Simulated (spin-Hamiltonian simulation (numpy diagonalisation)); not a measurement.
# Muon spin polarisation beside ¹⁹F nuclei

Without an applied field, a muon's spin precesses in the fields of nearby nuclear moments. The curve is computed for a muon at rest with two ¹⁹F nuclei 1.07 Å away that it sees at an angle of 150°, averaged over a powder.

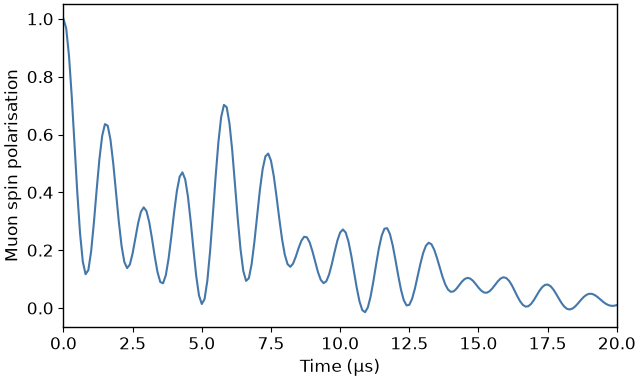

The polarisation first falls to 0.12 at 0.8 µs. Several frequencies overlap in the signal; the strongest parts are near 0.69 and 0.52 MHz. They scale with the dipolar frequency (μ₀/4π) h γ_μ γ_n / r³, 0.291 MHz for the ¹⁹F nuclei, and so with 1/r³: with all distances 1 % longer the oscillation would be about 3 % slower. For this arrangement of nuclei a share of 0.39 doesn't oscillate. The whole curve is multiplied by a slow Gaussian damping (0.12 µs⁻¹) that stands for all other nuclei, so it tends to zero at long times.
